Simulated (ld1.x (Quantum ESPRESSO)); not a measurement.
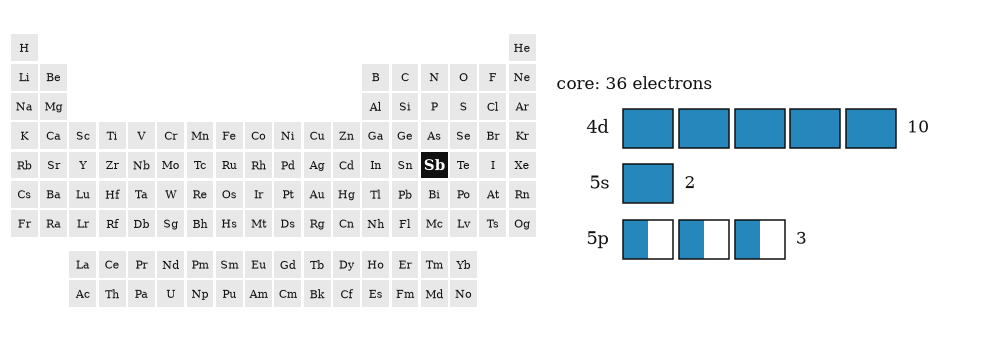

Fig. 1: Left, the place of antimony in the periodic table; right, the valence shells of the reference configuration: a box for each of the 2l + 1 orbitals, shaded by the share of the shell that is filled, with the electron count at the right.

**Pseudopotential generation for Sb (part 1 of 2)**

- system: antimony (Sb, Z = 51), core [Kr], reference valence 4d10 5s2 5p3, valence charge 15.
- method: PAW potential, LDA (PZ), fully relativistic, made with ld1.x (Quantum ESPRESSO) 7.5

Input:
```
 &input
   title='Sb', zed=51., rel=2, dft='PZ', iswitch=3,
   config='[Kr] 4d10 4f-2 5s2 5p3', rel_dist='average',
   nld=7, rlderiv=2.70, eminld=-4.0, emaxld=5.0, deld=0.02
 /
 &inputp
   pseudotype=3, lpaw=.true., tm=.true., lloc=-1, rcloc=1.60,
   nlcc=.true., new_core_ps=.true., rcore=0.70,
   which_augfun='PSQ', rmatch_augfun=1.10,
   file_pseudopw='Sb.UPF', file_wfcaegen='ae.wfc', file_wfcncgen='nc.wfc', file_beta='beta', file_chi='chi', file_wfcusgen='us.wfc'
 /
8
5S  1  0   2.00   0.00  1.40  1.70  0.0
5S  1  0   0.00  -0.50  1.40  1.70  0.0
5P  2  1   3.00   0.00  2.05  2.35  0.0
5P  2  1   0.00   0.80  2.05  2.35  0.0
4D  3  2  10.00   0.00  0.95  1.20  0.0
4D  3  2   0.00   0.05  0.95  1.20  0.0
4F  4  3  -2.00   0.45  1.80  2.50  0.0
4F  4  3  -2.00   2.15  1.80  2.50  0.0
 &test
   configts(1)='4d10 5s2 5p3'
 /
```

Hardware: 1 CPU thread, shared host.

Command:
```bash
ld1.x < Sb.in > Sb.out
```

Output:
```
     Program LD1 v.7.5
     --------------------------- All-electron run ----------------------------

     Sb
     dirac relativistic calculation

     atomic number is 51.00
     dft =PZ   lsd =0 sic =0 latt =0  beta=0.20 tr2=1.0E-14
     Exchange-correlation= PZ
                           (   1   1   0   0   0   0   0)
     mesh =1243 r(mesh) =  98.80758 a.u. xmin = -7.00 dx = 0.01250
     1 Ry =  13.60569312 eV, c = 137.03599908

     n l j   nl                  e(Ry)          e(Ha)          e(eV)
     Spin orbit split results
     1 0 0.5 1S 1( 2.00)     -2223.3443     -1111.6721    -30250.1400
     2 0 0.5 2S 1( 2.00)      -338.2930      -169.1465     -4602.7114
     2 1 0.5 2P 1( 2.00)      -316.6539      -158.3269     -4308.2956
     2 1 1.5 2P 1( 4.00)      -298.1718      -149.0859     -4056.8339
     3 0 0.5 3S 1( 2.00)       -66.2874       -33.1437      -901.8863
     3 1 0.5 3P 1( 2.00)       -57.4288       -28.7144      -781.3580
     3 1 1.5 3P 1( 4.00)       -54.0193       -27.0097      -734.9706
     4 0 0.5 4S 1( 2.00)       -10.9045        -5.4523      -148.3633
     4 1 0.5 4P 1( 2.00)        -7.9036        -3.9518      -107.5340
     4 1 1.5 4P 1( 4.00)        -7.2659        -3.6329       -98.8576
     3 2 1.5 3D 1( 4.00)       -38.3166       -19.1583      -521.3240
     3 2 2.5 3D 1( 6.00)       -37.6072       -18.8036      -511.6725
     4 2 1.5 4D 1( 4.00)        -2.5188        -1.2594       -34.2704
     4 2 2.5 4D 1( 6.00)        -2.4268        -1.2134       -33.0185
     5 0 0.5 5S 1( 2.00)        -0.9611        -0.4805       -13.0764
     5 1 0.5 5P 1( 1.00)        -0.3995        -0.1997        -5.4349
     5 1 1.5 5P 1( 2.00)        -0.3530        -0.1765        -4.8030
     Averaged results
     1 0     1S 1( 2.00)     -2223.3443     -1111.6721    -30250.1400
     2 0     2S 1( 2.00)      -338.2930      -169.1465     -4602.7114
     2 1     2P 1( 6.00)      -304.3325      -152.1662     -4140.6544
     3 0     3S 1( 2.00)       -66.2874       -33.1437      -901.8863
     3 1     3P 1( 6.00)       -55.1558       -27.5779      -750.4331
     4 0     4S 1( 2.00)       -10.9045        -5.4523      -148.3633
     4 1     4P 1( 6.00)        -7.4785        -3.7392      -101.7497
     3 2     3D 1(10.00)       -37.8910       -18.9455      -515.5331
     4 2     4D 1(10.00)        -2.4636        -1.2318       -33.5193
     4 3     4F 1( 0.00)        -0.5492        -0.2746        -7.4722
     5 0     5S 1( 2.00)        -0.9611        -0.4805       -13.0764
     5 1     5P 1( 3.00)        -0.3685        -0.1842        -5.0136

     final scf error:  8.5E-15 reached in  35 iterations

     Etot =  -12956.019884 Ry,   -6478.009942 Ha, -176275.630633 eV

     Ekin =   13668.536071 Ry,    6834.268035 Ha,  185969.907216 eV
     Encl =  -31472.149251 Ry,  -15736.074626 Ha, -428200.404636 eV
     Eh   =    5177.681498 Ry,    2588.840749 Ha,   70445.945551 eV
     Exc  =    -330.088201 Ry,    -165.044100 Ha,   -4491.078765 eV

     normalization and overlap integrals

     s(1S/1S) =  1.000000  <r> =   0.0284  <r2> =    0.0011  r(max) =   0.0184
     s(2S/2S) =  1.000000  <r> =   0.1223  <r2> =    0.0177  r(max) =   0.1034
     s(2P/2P) =  1.000000  <r> =   0.1033  <r2> =    0.0131  r(max) =   0.0805
     s(2P/2P) =  1.000000  <r> =   0.1088  <r2> =    0.0144  r(max) =   0.0846
     s(3S/3S) =  1.000000  <r> =   0.3308  <r2> =    0.1252  r(max) =   0.2991
     s(3P/3P) =  1.000000  <r> =   0.3212  <r2> =    0.1199  r(max) =   0.2881
     s(3P/3P) =  1.000000  <r> =   0.3326  <r2> =    0.1284  r(max) =   0.2954
     s(4S/4S) =  1.000000  <r> =   0.7907  <r2> =    0.7078  r(max) =   0.7266
     s(4P/4P) =  1.000000  <r> =   0.8323  <r2> =    0.7916  r(max) =   0.7450
     s(4P/4P) =  1.000000  <r> =   0.8620  <r2> =    0.8492  r(max) =   0.7735
     s(3D/3D) =  1.000000  <r> =   0.3035  <r2> =    0.1094  r(max) =   0.2419
     s(3D/3D) =  1.000000  <r> =   0.3071  <r2> =    0.1118  r(max) =   0.2449
     s(4D/4D) =  1.000000  <r> =   1.0241  <r2> =    1.2407  r(max) =   0.8442
     s(4D/4D) =  1.000000  <r> =   1.0377  <r2> =    1.2744  r(max) =   0.8549
     s(5S/5S) =  1.000000  <r> =   2.2165  <r2> =    5.5998  r(max) =   1.8789
     s(5P/5P) =  1.000000  <r> =   2.8075  <r2> =    9.1780  r(max) =   2.2664
     s(5P/5P) =  1.000000  <r> =   2.9511  <r2> =   10.1514  r(max) =   2.3530

     ------------------------ End of All-electron run ------------------------

     --------------------- Generating PAW atomic setup --------------------

      Generating local potential from pseudized AE potential:
      Matching radius rcloc =   1.6000

      Local pseudo, rcloc= 1.597 Estimated cut-off energy=     9.78 Ry

      Computing core charge for nlcc:

       r > 0.71 : true rho core
      Core charge pseudized with two Bessel functions
      Integrated core pseudo-charge :  11.78

     Fully relativistic calculation: |psi|^2

     Wfc 5S LC norm =  0.99991267 SC norm =  0.00008552 missing  0.00000181
     Speed at rcutus      1.083 a.u.,  v/c =  0.007905,  (v/c)^2 =  0.00006249

     Wfc 5P LC norm =  0.99994647 SC norm =  0.00005329 missing  0.00000024
     Speed at rcutus      0.658 a.u.,  v/c =  0.004805,  (v/c)^2 =  0.00002309

     Wfc 5P LC norm =  0.99995169 SC norm =  0.00004412 missing  0.00000419
     Speed at rcutus      0.656 a.u.,  v/c =  0.004787,  (v/c)^2 =  0.00002291

     Wfc 4D LC norm =  0.99963591 SC norm =  0.00036408 missing  0.00000001
     Speed at rcutus      1.760 a.u.,  v/c =  0.012846,  (v/c)^2 =  0.00016503

     Wfc 4D LC norm =  0.99964409 SC norm =  0.00035583 missing  0.00000008
     Speed at rcutus      1.794 a.u.,  v/c =  0.013090,  (v/c)^2 =  0.00017134
      Wfc-us  5S rcutus= 1.679  Estimated cut-off energy=    14.88 Ry
      Wfc-us  5S rcutus= 1.679  Estimated cut-off energy=    15.39 Ry
      Wfc-us  5P rcutus= 2.324  Estimated cut-off energy=    13.94 Ry
      Wfc-us  5P rcutus= 2.324  Estimated cut-off energy=    13.81 Ry
      Wfc-us  5P rcutus= 2.324  Estimated cut-off energy=    16.49 Ry
      Wfc-us  5P rcutus= 2.324  Estimated cut-off energy=    16.01 Ry
      Wfc-us  4D rcutus= 1.213  Estimated cut-off energy=    79.07 Ry
      Wfc-us  4D rcutus= 1.213  Estimated cut-off energy=    78.95 Ry
      Wfc-us  4D rcutus= 1.213  Estimated cut-off energy=    93.58 Ry
      Wfc-us  4D rcutus= 1.213  Estimated cut-off energy=    92.10 Ry
      Wfc-us  4F rcutus= 2.505  Estimated cut-off energy=    22.83 Ry
      Wfc-us  4F rcutus= 2.505  Estimated cut-off energy=    22.83 Ry
      Wfc-us  4F rcutus= 2.505  Estimated cut-off energy=    27.39 Ry
      Wfc-us  4F rcutus= 2.505  Estimated cut-off energy=    27.35 Ry

     Required augmentation: PSQ   radius:    1.100000

     Q pseudized with Bessel functions
     Expected ecutrho=     416.5574 due to l1=  3   l2=  3

     Estimated PAW energy = -465.392145 Ryd

     The PAW screened D coefficients
     0.68851     0.71994     0.00000     0.00000     0.00000     0.00000
     0.00000     0.00000     0.00000     0.00000     0.00000     0.00000
     0.00000     0.00000
     0.71994     0.75231     0.00000     0.00000     0.00000     0.00000
     0.00000     0.00000     0.00000     0.00000     0.00000     0.00000
     0.00000     0.00000
     0.00000     0.00000     0.84311     0.00000     0.84549     0.00000
     0.00000     0.00000     0.00000     0.00000     0.00000     0.00000
     0.00000     0.00000
     0.00000     0.00000     0.00000     0.70816     0.00000     0.74925
     0.00000     0.00000     0.00000     0.00000     0.00000     0.00000
     0.00000     0.00000
     0.00000     0.00000     0.84549     0.00000     0.85587     0.00000
     0.00000     0.00000     0.00000     0.00000     0.00000     0.00000
     0.00000     0.00000
     0.00000     0.00000     0.00000     0.74925     0.00000     0.79882
     0.00000     0.00000     0.00000     0.00000     0.00000     0.00000
     0.00000     0.00000
     0.00000     0.00000     0.00000     0.00000     0.00000     0.00000
    -3.71881     0.00000    -2.36944     0.00000     0.00000     0.00000
     0.00000     0.00000
     0.00000     0.00000     0.00000     0.00000     0.00000     0.00000
     0.00000    -3.56564     0.00000    -2.28404     0.00000     0.00000
     0.00000     0.00000
     0.00000     0.00000     0.00000     0.00000     0.00000     0.00000
    -2.36944     0.00000    -1.51327     0.00000     0.00000     0.00000
     0.00000     0.00000
     0.00000     0.00000     0.00000     0.00000     0.00000     0.00000
     0.00000    -2.28404     0.00000    -1.46367     0.00000     0.00000
     0.00000     0.00000
     0.00000     0.00000     0.00000     0.00000     0.00000     0.00000
     0.00000     0.00000     0.00000     0.00000    -0.02213     0.00000
    -0.00668     0.00000
     0.00000     0.00000     0.00000     0.00000     0.00000     0.00000
     0.00000     0.00000     0.00000     0.00000     0.00000    -0.02202
     0.00000    -0.00676
     0.00000     0.00000     0.00000     0.00000     0.00000     0.00000
     0.00000     0.00000     0.00000     0.00000    -0.00668     0.00000
     0.13839     0.00000
     0.00000     0.00000     0.00000     0.00000     0.00000     0.00000
     0.00000     0.00000     0.00000     0.00000     0.00000    -0.00676
     0.00000     0.13695

     The PAW descreened D coefficients (US)
     1.36558     1.38514     0.00000     0.00000     0.00000     0.00000
     0.00000     0.00000     0.00000     0.00000     0.00000     0.00000
     0.00000     0.00000
     1.38514     1.40510     0.00000     0.00000     0.00000     0.00000
     0.00000     0.00000     0.00000     0.00000     0.00000     0.00000
     0.00000     0.00000
     0.00000     0.00000     0.67862     0.00000     0.63265     0.00000
     0.00000     0.00000     0.00000     0.00000     0.00000     0.00000
     0.00000     0.00000
     0.00000     0.00000     0.00000     0.64723     0.00000     0.63285
     0.00000     0.00000     0.00000     0.00000     0.00000     0.00000
     0.00000     0.00000
     0.00000     0.00000     0.63265     0.00000     0.59485     0.00000
     0.00000     0.00000     0.00000     0.00000     0.00000     0.00000
     0.00000     0.00000
     0.00000     0.00000     0.00000     0.63285     0.00000     0.62278
     0.00000     0.00000     0.00000     0.00000     0.00000     0.00000
     0.00000     0.00000
     0.00000     0.00000     0.00000     0.00000     0.00000     0.00000
    -2.10121     0.00000    -1.24500     0.00000     0.00000     0.00000
     0.00000     0.00000
     0.00000     0.00000     0.00000     0.00000     0.00000     0.00000
     0.00000    -2.08229     0.00000    -1.24134     0.00000     0.00000
     0.00000     0.00000
     0.00000     0.00000     0.00000     0.00000     0.00000     0.00000
    -1.24500     0.00000    -0.72081     0.00000     0.00000     0.00000
     0.00000     0.00000
     0.00000     0.00000     0.00000     0.00000     0.00000     0.00000
     0.00000    -1.24134     0.00000    -0.72227     0.00000     0.00000
     0.00000     0.00000
     0.00000     0.00000     0.00000     0.00000     0.00000     0.00000
     0.00000     0.00000     0.00000     0.00000     0.14940     0.00000
     0.42862     0.00000
     0.00000     0.00000     0.00000     0.00000     0.00000     0.00000
     0.00000     0.00000     0.00000     0.00000     0.00000     0.14804
     0.00000     0.42459
     0.00000     0.00000     0.00000     0.00000     0.00000     0.00000
     0.00000     0.00000     0.00000     0.00000     0.42862     0.00000
     1.17896     0.00000
     0.00000     0.00000     0.00000     0.00000     0.00000     0.00000
     0.00000     0.00000     0.00000     0.00000     0.00000     0.42459
     0.00000     1.16682

     ------------------- End of pseudopotential generation -------------------
```

(Continued in part 2.) Outcome of the run: ended with an error.

Run time: the run behind this lasted 1.3 s of wall time on one thread (processor not recorded).
